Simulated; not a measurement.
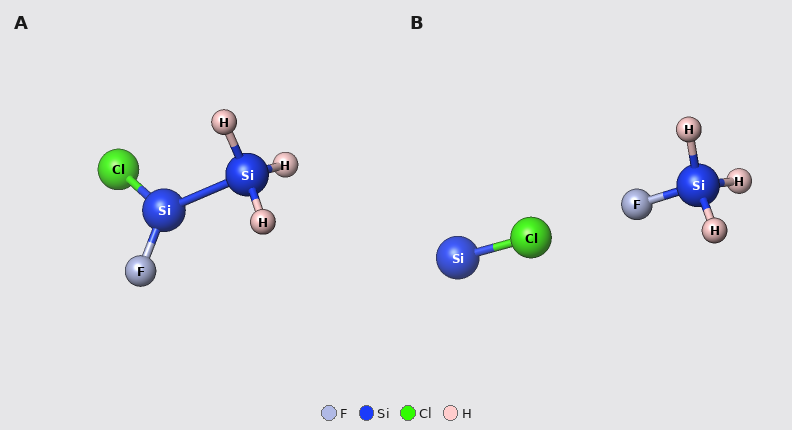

2 stationary structures of one formula. The species has charge +1 and is a spin singlet. Geometries: PBE0-D4/def2-TZVP. Electronic energies: RHF-CCSD(T) (frozen core)/def2-TZVPP, without zero-point energy. No frequency run is at hand to confirm each as a minimum. Each is one conformer, not always the lowest.

Question: Which structure is the most stable?

Answer: A is lowest; B lies 91.5 kJ/mol above it.

Give E(B) − E(A) in kJ/mol at these levels too: PBE0-D4/def2-TZVP; RHF-CCSD(T) (frozen core)/def2-TZVPP; PBE0-D4/def2-TZVPP; ωB97M-V/def2-TZVPP; r2SCAN-D4/def2-TZVPP; PBE-D4/def2-TZVPP; B3LYP-D4/def2-TZVPP.

| level | E(B) − E(A) (kJ/mol) |
| --- | --- |
| PBE0-D4/def2-TZVP | +123.7 |
| RHF-CCSD(T) (frozen core)/def2-TZVPP | +91.5 |
| PBE0-D4/def2-TZVPP | +123.7 |
| ωB97M-V/def2-TZVPP | +87.2 |
| r2SCAN-D4/def2-TZVPP | +129.1 |
| PBE-D4/def2-TZVPP | +122.0 |
| B3LYP-D4/def2-TZVPP | +96.3 |

Timing: 14 timed runs behind this (inputs of 7 atoms) took 2.4 to 73 s of wall time each (median 5.8 s), on 2 threads of Arm Neoverse V1. The hosts were shared, so the times are rough. The program was a development build.
